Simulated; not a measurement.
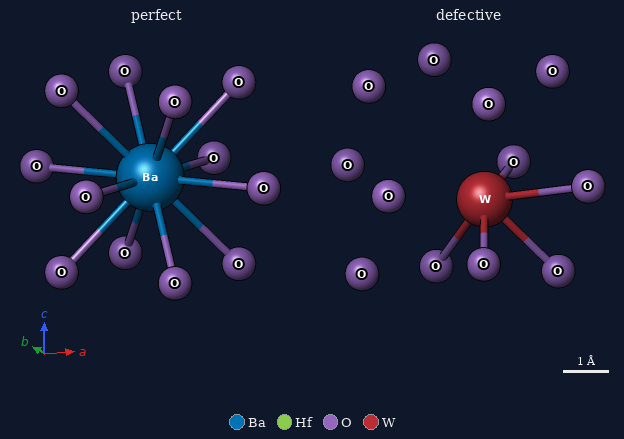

Left: perfect BaHfO3. Right: the same region with one point defect, after relaxing the atoms in a supercell of 40 sites. A ball-and-stick model of the atoms within 3.3 Å of one point, seen slightly off an axis.

These are results of DFT, PBEsol, PAW, plane waves, not measurements. Set-up: plane-wave cutoff 420 eV; k-point mesh 1 × 1 × 1; mesh shifted by (0.25, 0.25, 0.25); collinear spin. Fermi-Dirac smearing of 0.01 eV. A uniform background neutralises the charged cell. The axes drawn are those of the host's conventional cell.

Q: What kind of defect was made?

A: A barium atom is replaced by tungsten.

The charge state of the cell is −1.

Q: What does the relaxation do around it?

A: In the host the Ba atom has 12 O at 2.94 Å; the W atom ends with 3 O at 2.17 to 2.45 Å. Of the host's atoms, an oxygen atom moves furthest from its site, by 0.50 Å. The W atom itself moves 0.75 Å from where it was put. The cell's net moment is 5.00 μB.

Limits of the set-up: the periodic images lie only 8.3 Å apart, so the values are limited by the cell's size; the cell is charged, on a uniform background, and energies carry no finite-size correction.

The PBEsol relaxation behind this (40 atoms in its input) needed 12 s of wall time on one NVIDIA GB200 GPU, with 8 threads of Arm Neoverse V2. Command: `dft run in.yaml --threads 8 --pin off --max-ram 118750MiB --runs-dir r --events-out ev --progress --plain --backend cuda --devices 0, --max-vram 170GiB`. The machine was shared with other jobs. The program was a development build.
